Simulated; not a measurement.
# Scatterers in a linear Hf chain, part 2 of 7

Aim: how strongly do single defects scatter electrons in this chain?

DFT PBE, plane waves, PAW; relaxation of a chain's period (the session's first sound run).

So far. Step 2 (Relaxing the period): The cell's length comes to 2.600 Å with an absolute moment of 0.17 μB a cell. That is -20 % against the start, more than a small adjustment.

### Step 3. The wire at its relaxed period

This step: DFT PBE, plane waves, PAW; channels and complex bands of a perfect chain.

At the relaxed period the Bloch states of the perfect chain are found at each energy: those that move forward count the open channels, and those that decay describe how a disturbance dies away inside the wire itself. An energy step of 0.035 eV is under the 0.039 eV that the program asks for its thermal average at 300 K.

input.yaml reads:

```yaml
crystal:
  lattice:
    - [7.5, 0.0, 0.0]
    - [0.0, 7.5, 0.0]
    - [0.0, 0.0, 2.600242519]
  atoms:
    - { symbol: Hf, position: [0.5, 0.5, 0.0], spin: 0.06 }
magnetization:
  spin_polarized: true
kpoints:
  mp_grid: { grid: [1, 1, 31] }
scf:
  occupations: { method: fermi_dirac, width: 0.05 }
hamiltonian:
  xc: pbe
output:
  transmission:
    e_range: [-2, 2]
    de: 0.035
    kmesh: [1, 1]
    reduced_basis: true
    leads: [[0, 0]]
```

On the command line:

```sh
dft run input.yaml --threads 4 --pin off --max-ram 8192MiB --backend cpu --events-out ev --progress --plain --runs-dir out
```

Numbers of over 12 decimals in the logs are rounded to 6 here.

The program printed:

```text
[...]
Crystal: 1 atoms, lattice volume = 146.264 Å³
Basis set: ecut = 420 eV, 2873 PW (Γ)
Bands: 18, of which v1, the nominal top of the filled ones, is band 13 counted from 1 (12 counted from 0)
Symmetry: 16 space group operations
[...]
k-points: 16 of 31
[...]
Starting moments: Σ|m| = 0.06 μB on 1 of 1 site
[...]
SCF iter   1: F=—  HF=-15717.082336 eV  |F-HF|=—  |Δ(HF+E_count)|=         —  Δρ=1.50e-2 (↑1.49e-2 ↓1.50e-2)  dr2=2.18e0  dr2_m=1.96e-4  M=0.026 μB ∫|m|=0.026 μB  β_m=0.30  ethr=3.10e-3  ⟨swp⟩=5.8  Hψ=2569  notcnv=0
[...]
SCF iter  18: F=-15717.178241 eV  HF=-15717.178241 eV  |F-HF|=0.00e0  |Δ(HF+E_count)|=  1.07e-10  Δρ=3.62e-8 (↑3.07e-8 ↓3.62e-8)  dr2=2.73e-13  dr2_m=1.46e-12  M=0.215 μB ∫|m|=0.215 μB  ethr=1.00e-12  ⟨swp⟩=2.2  Hψ=1515  notcnv=0
SCF 1 converged in 18 iterations: F = -15717.178241 eV  dr2 = 2.73e-13
[...]
the search or the solves at the SCF's close seem to have found levels that the self-consistency loop had missed (the run counts 2). By its estimate they hold under 1e-12 electrons; where the run keeps them, the occupations were computed again with them
transmission: 8 of 48 steps passed
transmission: 12 of 48 steps passed
[...]
transmission: 48 of 48 steps passed
SCF converged after 18 iterations
Magnetization: 0.2151 μB (13.1075 up, 12.8925 down)
Absolute magnetization: 0.2160 μB (∫|ρ↑−ρ↓|, with the PAW one-centre terms)
[...]
Per-site moments (μB) at R_I (Å): [(0.076378, 1.072600)]
Free energy (F): -15717.178241 eV
[...]
Internal energy: -15717.156991 eV  (E = F + TS)
E sigma→0 (E₀):  -15717.167616 eV
Entropy (-TS):   -0.021250 eV (-21.250 meV/atom)
Fermi energy:    0.353833 eV
[...]
--- Band table (eV; the first three rows and the last of 32) ---
  k-point 0 ↑: bands = [... 9 lower, -12.1562, -11.9464, -3.5720, -0.7210, 0.2671, 0.4974, 1.4653, 1.4653, ... 1 higher]
  k-point 1 ↑: bands = [... 9 lower, -12.1549, -11.9497, -3.5144, -0.6790, 0.2839, 0.5136, 1.4603, 1.4603, ... 1 higher]
  k-point 2 ↑: bands = [... 9 lower, -12.1510, -11.9592, -3.3461, -0.5508, 0.3339, 0.5619, 1.4415, 1.4415, ... 1 higher]
  k-point 15 ↓: bands = [... 9 lower, -11.9997, -11.9997, -1.0035, -1.0035, 2.0063, 2.6561, 2.6995, 3.9509, ... 1 higher]
--- Transmission ---
  basis      : 497 plane waves across, 4 finite elements along
  points     : 1, standing for a mesh of 1 x 1
  filling    : by the input's occupations and mesh, since the crystals that have channels conduct as metals do. If one of these is a semiconductor, that mesh has misplaced its level
  energies   : 115 from -2.000000 to 1.990000 eV about the Fermi level, 0.035000 eV apart; the leads are filled to 0.000000 eV, and channels, transmission and decay are at -0.005000 eV
  crystal 0  : Hf1, at the sites [0, 0], period 2.6002 Å: whole cells are its period
    offset         : up to 0.0000 Å between an atom of the period and one for which it stands
    filled         : 11.8 meV over the level at which it is neutral
    channels       : 5.000000e0 up, 4.000000e0 down
    conductance    : 6.1811e14 S/m² at 300 K; may be off by some 0.0 % by where its bands' edges are placed, 0.2 % from the distance to neutral
```

It took 24 s on 4 threads of Arm Neoverse V2, shared host; peak memory 0.56 GiB; 87 s of CPU time.

Numbers from this step:

| Property | Result |
| --- | --- |
| energy at zero smearing | -15717.1676 eV |
| total moment | 0.2151 μB |
| absolute moment | 0.2160 μB |
| channels at the energy nearest the Fermi level, spin up | 5 |
| channels at the energy nearest the Fermi level, spin down | 4 |
| conductance of the lead as this run defines it | 4.487 G₀ |
| band gap | 0 eV |

Table of open channels of the lead by energy, zero at the Fermi level:

| energy (eV) | spin up | spin down |
| --- | --- | --- |
| -2.000 | 1 | 1 |
| -1.510 | 1 | 1 |
| -0.985 | 4 | 3 |
| -0.495 | 4 | 4 |
| -0.005 | 5 | 4 |
| 0.485 | 6 | 6 |
| 1.010 | 6 | 6 |
| 1.500 | 4 | 4 |

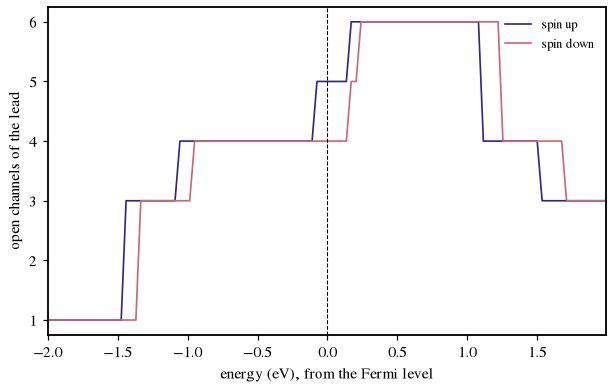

Open channels of the lead, plotted against energy.

Spin up; the slowest values at each energy, most degenerate partners merged, listed up to 1.5 1/Å. The Im kz of the slowest decaying states by energy, zero at the Fermi level:

| energy (eV) | decay 1 (Å⁻¹) | decay 2 (Å⁻¹) | decay 3 (Å⁻¹) | decay 4 (Å⁻¹) |
| --- | --- | --- | --- | --- |
| -2.000 | 0.320 | 0.386 | 0.792 | 0.846 |
| -1.510 | 0.110 | 0.257 | 0.690 | 0.750 |
| -0.985 | 0.555 | 0.628 | 0.932 | 1.05 |
| -0.495 | 0.379 | 0.479 | 0.851 | 0.990 |
| -0.005 | 0.235 | 0.758 | 0.922 | 1.14 |
| 0.485 | 0.641 | 0.848 | 1.08 | 1.22 |
| 1.010 | 0.431 | 0.761 | 1.01 | 1.16 |
| 1.500 | 0.342 | 0.669 | 0.934 | 1.10 |

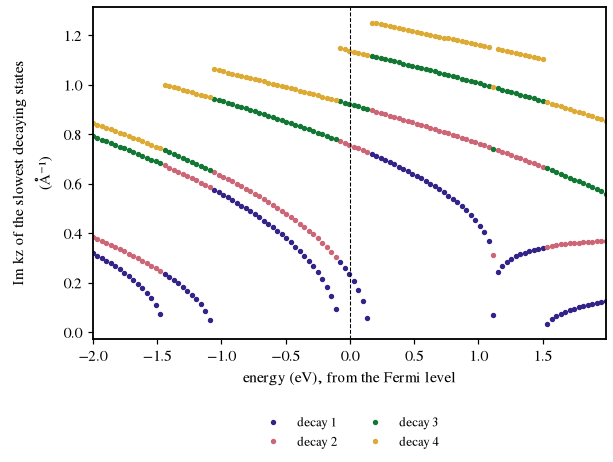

Im kz of the slowest decaying states against energy.

Spin down; the slowest values at each energy, most degenerate partners merged, listed up to 1.5 1/Å. Im kz of the slowest decaying states against energy, zero at the Fermi level:

| energy (eV) | decay 1 (Å⁻¹) | decay 2 (Å⁻¹) | decay 3 (Å⁻¹) | decay 4 (Å⁻¹) |
| --- | --- | --- | --- | --- |
| -2.000 | 0.341 | 0.415 | 0.832 | 0.856 |
| -1.510 | 0.165 | 0.293 | 0.737 | 0.763 |
| -0.985 | 0.0536 | 0.616 | 0.643 | 0.949 |
| -0.495 | 0.469 | 0.500 | 0.870 | 0.997 |
| -0.005 | 0.228 | 0.280 | 0.780 | 0.930 |
| 0.485 | 0.671 | 0.857 | 1.09 | 1.23 |
| 1.010 | 0.498 | 0.770 | 1.02 | 1.17 |
| 1.500 | 0.324 | 0.679 | 0.949 | 1.11 |

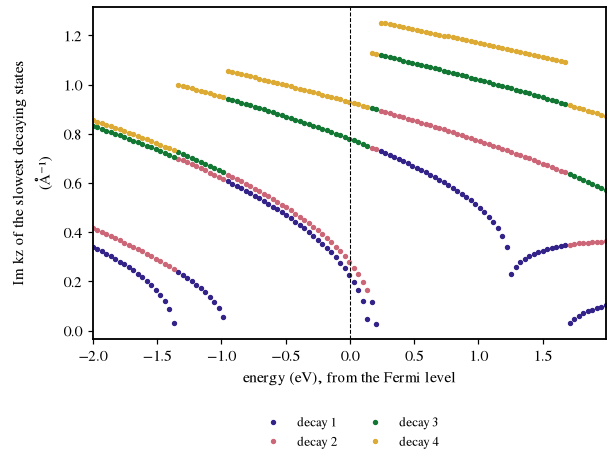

Im kz of the slowest decaying states against energy.

By hand: the program gives 6.1811 × 10^14 S/m² over the cell's cross-section of 56.25 Å² = 5.625 × 10^-19 m², so one cell conducts 3.477 × 10^-4 S. Divided by G0 = 2e²/h = 7.748 × 10^-5 S this is 4.49 G0, a resistance of 2.88 kΩ.

At the computed energy nearest the Fermi level there are 5 spin-up and 4 spin-down channels, and the thermal average gives 4.49 G₀.

### Step 4. Relaxing the junction, 12 atoms, defect one Hf replaced by Sn

This step: DFT PBE, plane waves, PAW; relaxation of a junction in a chain, ends held.

System of this step: linear Hf chain, one Hf replaced by Sn. The cell holds 12 atoms: 11 Hf and 1 Sn. Cell: a = 7.500 Å, b = 7.500 Å, c = 30.555 Å, α = 90.0°, β = 90.0°, γ = 90.0°. Regions: held atoms, 7 atoms (7 Hf); free atoms, 5 atoms (4 Hf and 1 Sn). Vacuum lies along a and b. The structure's axis is c.

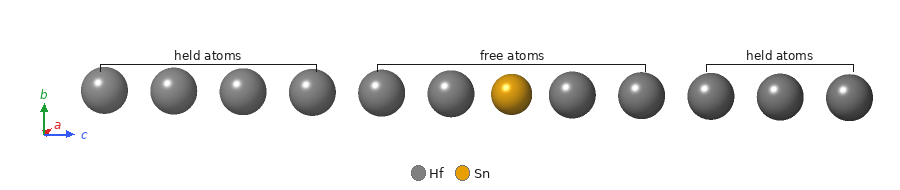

The cell of this step (hafnium grey, tin orange).

5 atoms at the defect are free to relax, while 7 stay where the perfect chain has them, so that the ends still repeat as a lead.

input.yaml reads:

```yaml
crystal:
  lattice:
    - [7.5, 0.0, 0.0]
    - [0.0, 7.5, 0.0]
    - [0.0, 0.0, 30.5549102285]
  atoms:
    - { symbol: Hf, position: [0.5, 0.5, 0.0], spin: 0.06 }
    - { symbol: Hf, position: [0.5, 0.5, 0.085100643], spin: 0.06 }
    - { symbol: Hf, position: [0.5, 0.5, 0.170201287], spin: 0.06 }
    - { symbol: Hf, position: [0.5, 0.5, 0.25530193], spin: 0.06 }
    - { symbol: Hf, position: [0.5, 0.5, 0.340402574], spin: 0.06 }
    - { symbol: Hf, position: [0.5, 0.5, 0.425503217], spin: 0.06 }
    - { symbol: Sn, position: [0.5, 0.5, 0.5] }
    - { symbol: Hf, position: [0.5, 0.5, 0.574496783], spin: 0.06 }
    - { symbol: Hf, position: [0.5, 0.5, 0.659597426], spin: 0.06 }
    - { symbol: Hf, position: [0.5, 0.5, 0.74469807], spin: 0.06 }
    - { symbol: Hf, position: [0.5, 0.5, 0.829798713], spin: 0.06 }
    - { symbol: Hf, position: [0.5, 0.5, 0.914899357], spin: 0.06 }
magnetization:
  spin_polarized: true
kpoints:
  mp_grid: { grid: [1, 1, 2] }
scf:
  occupations: { method: fermi_dirac, width: 0.05 }
hamiltonian:
  xc: pbe
relax:
  constraints: [{ sites: [0, 1, 2, 3, 9, 10, 11] }]
  f_tol: 0.03
  max_steps: 40
```

The program printed:

```text
[...]
Crystal: 12 atoms, lattice volume = 1718.714 Å³
Basis set: ecut = 420 eV, 33703 PW (Γ), exchange–correlation on 108×108×432 points (8 copies of the dense FFT grid, shifted against one another)
Bands: 181, of which v1, the nominal top of the filled ones, is band 150 counted from 1 (149 counted from 0)
Symmetry: 16 space group operations
[...]
k-points: 2
[...]
Starting moments: Σ|m| = 0.66 μB on 11 of 12 sites
[...]
SCF iter   1: F=—  HF=-178908.482383 eV  |F-HF|=—  |Δ(HF+E_count)|=         —  Δρ=1.47e-2 (↑1.47e-2 ↓1.47e-2)  dr2=2.92e1  dr2_m=1.43e-3  M=0.422 μB ∫|m|=0.423 μB  β_m=0.30  ethr=3.10e-3  ⟨swp⟩=7.0  Hψ=2601  notcnv=0
[...]
SCF iter  24: F=-178909.147814 eV  HF=-178909.147814 eV  |F-HF|=3.73e-7  |Δ(HF+E_count)|=   3.73e-7  Δρ=1.84e-6 (↑1.84e-6 ↓1.34e-6)  dr2=3.46e-7  dr2_m=1.99e-8  M=1.328 μB ∫|m|=1.355 μB  ethr=1.76e-10  ⟨swp⟩=2.0  Hψ=2281  notcnv=0
[...]
SCF 1 converged in 24 iterations: F = -178909.147814 eV  dr2 = 3.46e-7
[...]
relax step   1: F+E_penalty+E_count = -178909.14781402 eV  Δ(F+E_penalty+E_count) = +0.000e0 eV  max|allowed force component| = 8.475e0 eV/Å  Δτ_max = 0.0000 Å  (24 SCF iters, dr2 threshold 2.25e-5 eV, accepted)
[...]
Starting moments: Σ|m| = 0.66 μB on 11 of 12 sites; this step starts from the density that it was given
[...]
SCF iter  11: F=-178911.143351 eV  HF=-178911.143353 eV  |F-HF|=2.13e-6  |Δ(HF+E_count)|=   4.40e-6  Δρ=5.43e-6 (↑5.43e-6 ↓4.06e-6)  dr2=2.89e-6  dr2_m=1.10e-7  M=2.349 μB ∫|m|=2.380 μB  ethr=3.46e-9  ⟨swp⟩=2.2  Hψ=2473  notcnv=0
SCF 2 converged in 11 iterations: F = -178911.143351 eV  dr2 = 2.89e-6
[...]
relax step   2: F+E_penalty+E_count = -178911.14335071 eV  Δ(F+E_penalty+E_count) = -1.996e0 eV  max|allowed force component| = 2.133e0 eV/Å  Δτ_max = 0.1950 Å  (11 SCF iters, dr2 threshold 1.00e-4 eV, accepted)
[...]
SCF iter   9: F=-178911.432055 eV  HF=-178911.432057 eV  |F-HF|=1.98e-6  |Δ(HF+E_count)|=   2.59e-6  Δρ=4.78e-6 (↑4.78e-6 ↓4.03e-6)  dr2=2.56e-6  dr2_m=1.83e-7  M=2.718 μB ∫|m|=2.795 μB  ethr=1.57e-9  ⟨swp⟩=2.0  Hψ=2165  notcnv=0
SCF 3 converged in 9 iterations: F = -178911.432055 eV  dr2 = 2.56e-6
relax step   3: F+E_penalty+E_count = -178911.43205457 eV  Δ(F+E_penalty+E_count) = -2.887e-1 eV  max|allowed force component| = 1.732e-1 eV/Å  Δτ_max = 0.1159 Å  (9 SCF iters, dr2 threshold 1.00e-4 eV, accepted)
[...]
relax step   4: F+E_penalty+E_count = -178911.43400868 eV  Δ(F+E_penalty+E_count) = -1.954e-3 eV  max|allowed force component| = 3.950e-3 eV/Å  Δτ_max = 0.0068 Å  (8 SCF iters, dr2 threshold 1.88e-6 eV, accepted)
[...]
SCF iter   4: F=-178911.434009 eV  HF=-178911.434009 eV  |F-HF|=1.34e-9  |Δ(HF+E_count)|=   1.19e-8  Δρ=1.71e-7 (↑1.71e-7 ↓1.39e-7)  dr2=2.26e-9  dr2_m=2.90e-10  M=2.724 μB ∫|m|=2.804 μB  ethr=3.21e-12  ⟨swp⟩=2.0  Hψ=2079  notcnv=0
SCF 5 converged in 4 iterations: F = -178911.434009 eV  dr2 = 2.26e-9
relax step   5: F+E_penalty+E_count = -178911.43400882 eV  Δ(F+E_penalty+E_count) = -1.473e-7 eV  max|allowed force component| = 4.009e-3 eV/Å  Δτ_max = 0.0000 Å  (4 SCF iters, accepted)
SCF converged after 4 iterations
Magnetization: 2.7240 μB (151.3620 up, 148.6380 down)
Absolute magnetization: 2.8213 μB (∫|ρ↑−ρ↓|, with the PAW one-centre terms)
[...]
Per-site moments (μB) at R_I (Å): [(0.036352, 1.072600), (0.110919, 1.072600), (0.095275, 1.072600), (0.098509, 1.027224), (0.065701, 0.987502), (0.074843, 0.987502), (-0.00311371, 1.069424), (0.074843, 0.987502), (0.065701, 0.987502), (0.098509, 1.027224), (0.095275, 1.072600), (0.110919, 1.072600)]
Free energy (F): -178911.434009 eV
[...]
Internal energy: -178911.240960 eV  (E = F + TS)
E sigma→0 (E₀):  -178911.337484 eV
Entropy (-TS):   -0.193049 eV (-16.087 meV/atom)
Fermi energy:    0.230696 eV
[...]
--- Forces (eV/Å), atoms counted from 1 ---
  atom   1  Hf     0.00000000     0.00000000     0.00000000
  atom   2  Hf     0.00000000     0.00000000    -0.22090876
  atom   3  Hf     0.00000000     0.00000000     0.27127787
  atom   4  Hf     0.00000000    -0.00000000    -1.47759632
  atom   5  Hf    -0.00000000     0.00000000     0.00110572
  atom   6  Hf    -0.00000000    -0.00000000     0.00400928
  atom   7  Sn     0.00000000     0.00000000     0.00000000
  atom   8  Hf    -0.00000000     0.00000000    -0.00400928
  atom   9  Hf    -0.00000000     0.00000000    -0.00110572
  atom  10  Hf     0.00000000     0.00000000     1.47759632
  atom  11  Hf     0.00000000     0.00000000    -0.27127787
  atom  12  Hf     0.00000000     0.00000000     0.22090876
  max |Σ_I F_I| component: 2.50e-16 eV/Å
--- Relaxed structure (5 steps of the walk, 5 accepted, 0 SCFs on fresh bases) ---
  F+E_penalty+E_count = -178911.43400882 eV   max|allowed force component| = 4.009e-3 eV/Å
  atoms:
    - { symbol: Hf, position: [0.5, 0.5, 0.0] }
    - { symbol: Hf, position: [0.5, 0.5, 0.085100643] }
    - { symbol: Hf, position: [0.5, 0.5, 0.170201287] }
    - { symbol: Hf, position: [0.5, 0.5, 0.25530193] }
    - { symbol: Hf, position: [0.5, 0.5, 0.336802] }
    - { symbol: Hf, position: [0.5, 0.5, 0.415151] }
    - { symbol: Sn, position: [0.5, 0.5, 0.5] }
    - { symbol: Hf, position: [0.5, 0.5, 0.584849] }
    - { symbol: Hf, position: [0.5, 0.5, 0.663198] }
    - { symbol: Hf, position: [0.5, 0.5, 0.744698] }
    - { symbol: Hf, position: [0.5, 0.5, 0.829798713] }
    - { symbol: Hf, position: [0.5, 0.5, 0.914899357] }
```

The job ended after 2.7 min (4 threads; peak memory 4.6 GiB; 11 min of CPU time).

Relaxation path:

| step | energy less that of the first step (eV) | largest force component (eV/Å) |
| --- | --- | --- |
| 1 | 0.0000 | 8.4746 |
| 2 | -1.9955 | 2.1326 |
| 3 | -2.2842 | 0.1732 |
| 4 | -2.2862 | 0.0040 |
| 5 | -2.2862 | 0.0040 |

Forces are held to the 16 operations that the run works with; a distortion that breaks them can't arise in this run.

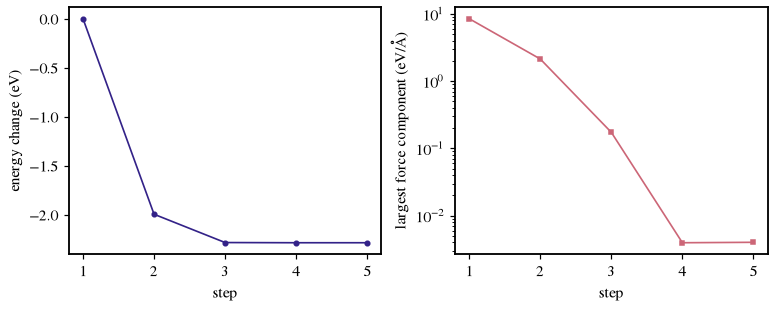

Energy and largest force along the relaxation.

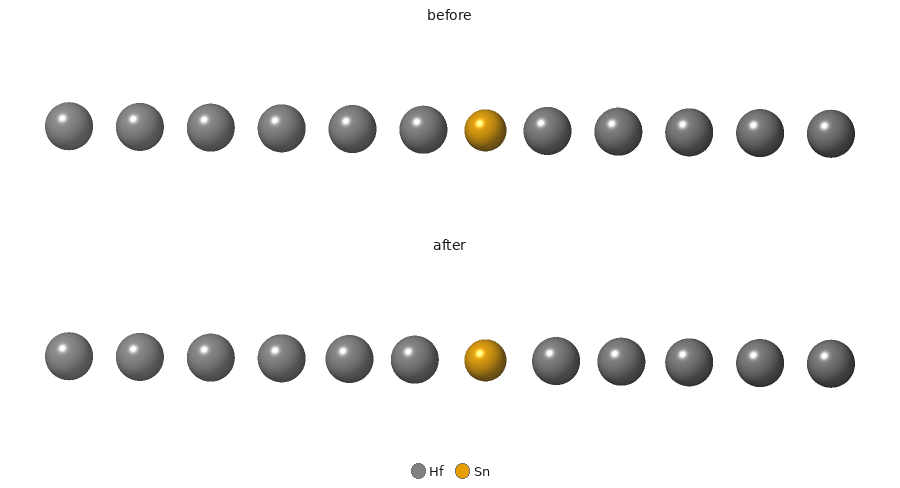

The structure before and after the relaxation, drawn at the same scale.

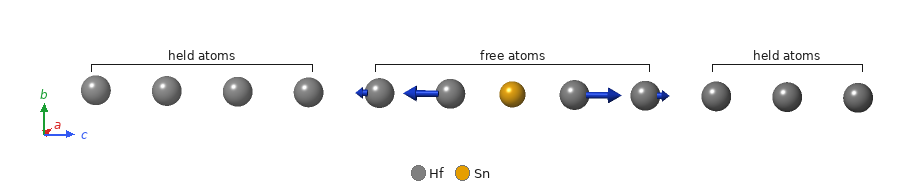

Displacements in the relaxation, exaggerated; the longest in the cell stands for 0.32 Å.

The atoms that moved most (Å):

| atom | dx | dy | dz | length |
| --- | --- | --- | --- | --- |
| Hf8 | 0.000 | 0.000 | 0.316 | 0.316 |
| Hf6 | 0.000 | 0.000 | -0.316 | 0.316 |
| Hf5 | 0.000 | 0.000 | -0.110 | 0.110 |
| Hf9 | 0.000 | 0.000 | 0.110 | 0.110 |

Numbers from this step:

| Property | Result |
| --- | --- |
| energy at zero smearing | -178911.3375 eV |
| total moment | 2.724 μB |
| absolute moment | 2.821 μB |

Site moment by atom:

| atom | site moment (μB) |
| --- | --- |
| Hf1 | 0.036 |
| Hf2 | 0.111 |
| Hf3 | 0.095 |
| Hf4 | 0.099 |
| Hf5 | 0.066 |
| Hf6 | 0.075 |
| Sn7 | -0.003 |
| Hf8 | 0.075 |
| Hf9 | 0.066 |
| Hf10 | 0.099 |
| Hf11 | 0.095 |
| Hf12 | 0.111 |

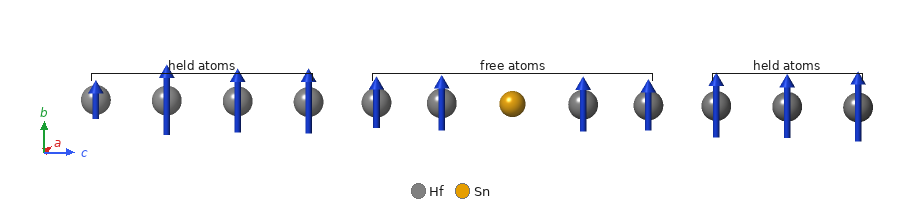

Site moment as arrows, the longest 0.111 μB. Up and down stand for the sign. Arrows give size and sign along the axis of quantisation, drawn up and down the page. Each arrow also spans its atom, so small moments look longer than they are.

The largest force component on a free atom ends at 0.004 eV/Å, under the limit of 0.03. Sn ends nearest to Hf at 2.59 Å and Hf at 2.59 Å.

(Continued in part 3 of 7.)

[Logs are printed without paths, hosts, clocks, repeated set-up lines and the standing remarks that a program may print on its own settings, such as how far it seeks lower states.]

[Hosts, paths, dates, database ids (printed as entryN), source tags and the programs' standing remarks are cut or masked in the printed files.]
